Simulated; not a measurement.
System: CaScAlC6N6.

The calculation's input:

```
crystal:
  lattice:
    - [0.0, 5.4396032205, 5.4396032205]
    - [5.4396032205, 0.0, 5.4396032205]
    - [5.4396032205, 5.4396032205, 0.0]
  atoms:
    - { symbol: Ca, position: [0.25, 0.25, 0.25], spin: 0.4 }
    - { symbol: Sc, position: [0.5, 0.5, 0.5] }
    - { symbol: Al, position: [0.0, 0.0, 0.0] }
    - { symbol: C, position: [0.8096055706, 0.1903944294, 0.1903944294] }
    - { symbol: C, position: [0.8096055706, 0.1903944294, 0.8096055706] }
    - { symbol: C, position: [0.8096055706, 0.8096055706, 0.1903944294] }
    - { symbol: C, position: [0.1903944294, 0.8096055706, 0.8096055706] }
    - { symbol: C, position: [0.1903944294, 0.8096055706, 0.1903944294] }
    - { symbol: C, position: [0.1903944294, 0.1903944294, 0.8096055706] }
    - { symbol: "N", position: [0.7015665693, 0.2984334307, 0.2984334307] }
    - { symbol: "N", position: [0.7015665693, 0.2984334307, 0.7015665693] }
    - { symbol: "N", position: [0.7015665693, 0.7015665693, 0.2984334307] }
    - { symbol: "N", position: [0.2984334307, 0.7015665693, 0.7015665693] }
    - { symbol: "N", position: [0.2984334307, 0.7015665693, 0.2984334307] }
    - { symbol: "N", position: [0.2984334307, 0.2984334307, 0.7015665693] }
basis:
  ecutwfc: 420
kpoints:
  mp_grid: { grid: [6, 6, 6] }
  band_path:
    path:
      - [[0.0, 0.0, 0.0], [-0.5, -0.5, 0.0], [-0.375, -0.375, 0.25]]
      - [[-0.375, 0.0, 0.375], [0.0, 0.0, 0.0], [0.0, 0.0, 0.5], [-0.5, -0.25, 0.25], [-0.5, -0.5, 0.0]]
    npoints: 10
hamiltonian:
  xc: pbe
scf:
  occupations: { method: gaussian, width: 0.1 }
  n_extra_bands: 37
output:
  forces: true
  stress: true
  eigenvalues: true
  populations: true
  dos: { projected: true, de: 0.02, nscf_kmesh: { grid: [8, 8, 8] } }
  bader: false
  write_density: true
  write_potential: true
  elf: true
  volumetric_format: npy
magnetization:
  spin_polarized: true
checkpoint:
  read: start.run
  write: ck
  compress: false
  write_wavefunctions: false
  write_every: 100000
```

Run with:

```sh
dft run input.yaml --threads 1 --pin off --max-ram 2560MiB --backend cpu --events-out ev --progress --plain --runs-dir out
```

Below, planes, directions and counts refer to the conventional cell (a = 10.88 Å, b = 10.88 Å, c = 10.88 Å, α = 90.00°, β = 90.00°, γ = 90.00°).

Space group F-43m; a structure generated by program, which may or may not match a known phase; spin-polarised.

All numbers below come from DFT PBE, scalar-relativistic, plane waves, PAW.

Q: Predict the valence pseudo-density, electron localisation function and spin density between the atoms.

A: C–N (1.18 Å): the density is about 3.5 e/Å³ at the midpoint; the ELF peaks at about 0.85 between the atoms.
Al–C (2.07 Å): ρ is about 0.52 e/Å³ halfway; the ELF peaks at about 1 between the atoms.
Sc–N (2.19 Å): the density is about 0.42 e/Å³ at the midpoint; the ELF peaks at about 0.90 in the valence shell of N, 0.7 Å from its nucleus, and is about 0.15 at the midpoint: no localised pair shows between them.
Ca–N (3.88 Å): ρ at the midpoint is about 0.02 e/Å³; the ELF is about 0.05 at the midpoint; no shared electron pair shows on this line.
The spin density sits on Ca: +0.4 μB (×4) in one cell of 60 atoms: parallel moments, as they must be, since the calculation's own cell holds one magnetic site. The cell of the calculation (15 atoms) carries 0.8 μB of net spin moment.

Q: Does the calculation make it a metal, or give it a gap?

A: It is gapless in this calculation (a metal or semimetal).

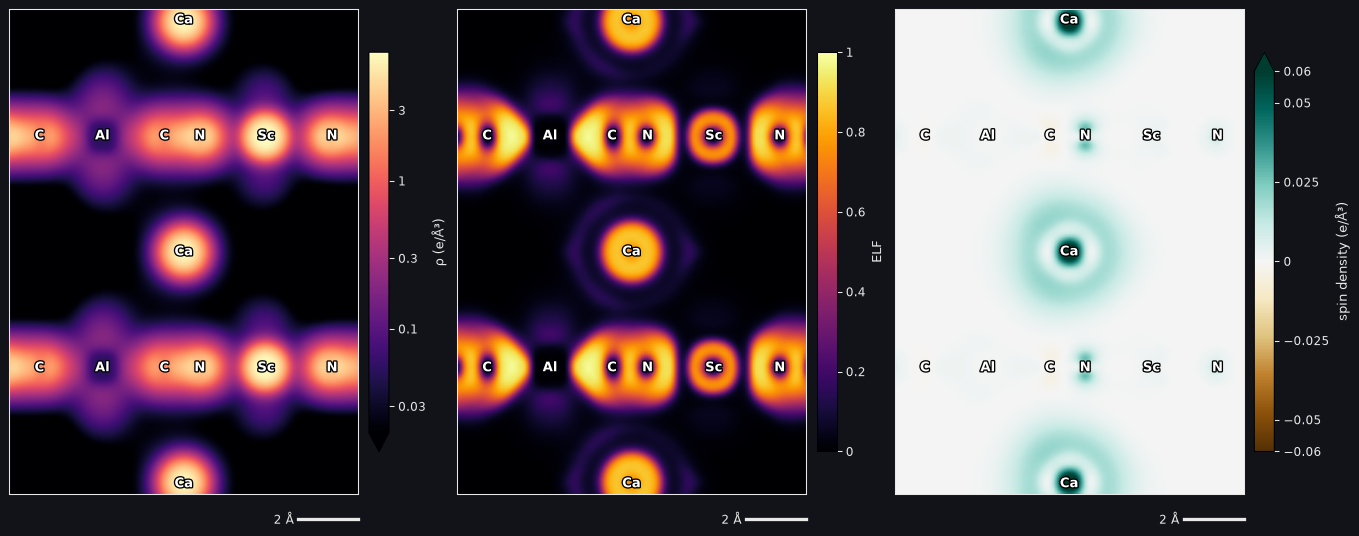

Computed valence pseudo-density, electron localisation function and spin density on the (101) plane of the conventional cell, in this order. 

The density is the valence pseudo-density of a PAW calculation; it isn't the true density close to the nuclei.

Time and hardware: the PBE single point behind this (15 atoms in its input) took 3.1 min on one thread of Intel Xeon 6975P-C (Granite Rapids), with a peak memory of 1.7 GiB. The host was shared with other jobs. The program was a development build.
